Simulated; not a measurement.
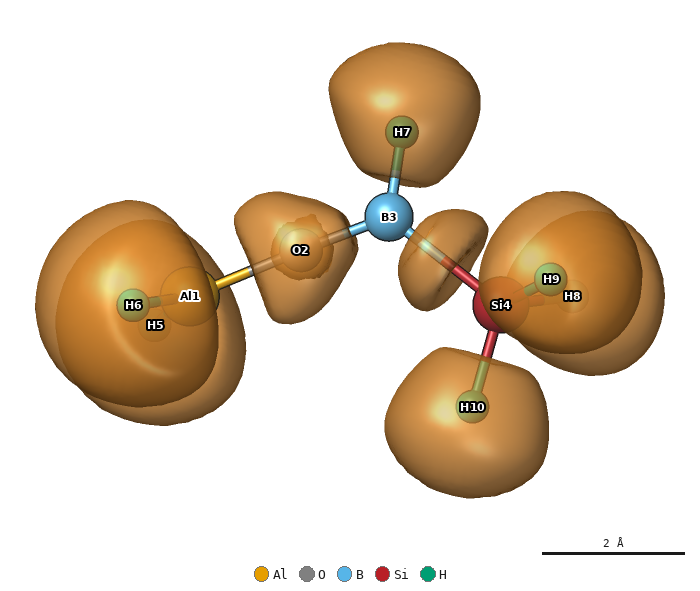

The picture shows: AlBH6OSi. Isosurface of the ELF at 0.75 (orange), seen at a tilt. Core shells and regions of very low density are left out.

The calculation used UKS PBE0/def2-SVP.

| atom | x (Å) | y (Å) | z (Å) |
| --- | --- | --- | --- |
| Al | -0.9180 | 1.7222 | -1.8375 |
| O | 0.1115 | 0.7850 | -0.8413 |
| B | 0.8793 | 0.0410 | -0.0412 |
| Si | 0.0652 | -1.2035 | 1.3611 |
| H | -1.3596 | 1.0725 | -3.2055 |
| H | -1.3225 | 3.1460 | -1.2916 |
| H | 2.0924 | 0.1155 | -0.1561 |
| H | 0.5033 | -2.6212 | 1.1392 |
| H | 0.5216 | -0.8215 | 2.7386 |
| H | -1.4356 | -1.1817 | 1.3549 |

Question: Where are the electrons localised?

Answer: The surface consists of one region between bonded B–Si atoms (shared pairs), six regions around hydrogen nuclei and one region on O in which the atom's valence shell and bonds are merged.

Values along some short contacts:
B–O (1.34 Å): the ELF peaks at about 0.90 between the atoms (a short, strongly polar bond). Al–O (1.71 Å): the ELF peaks at about 0.85 in the valence shell of O, 0.6 Å from its nucleus, and is about 0.35 at the midpoint.

The PBE0/def2-SVP relaxation behind this (10 atoms in its input) took 32 s of wall time on 2 threads of AMD EPYC 9R45 (Zen 5), with a peak memory of 0.3 GiB. The command was `dft run input.yaml --threads 2 --pin off --max-ram 3072MiB --backend cpu --events-out ev --progress --plain --runs-dir out`. The host was shared, so the time is rough. The program was a development build.
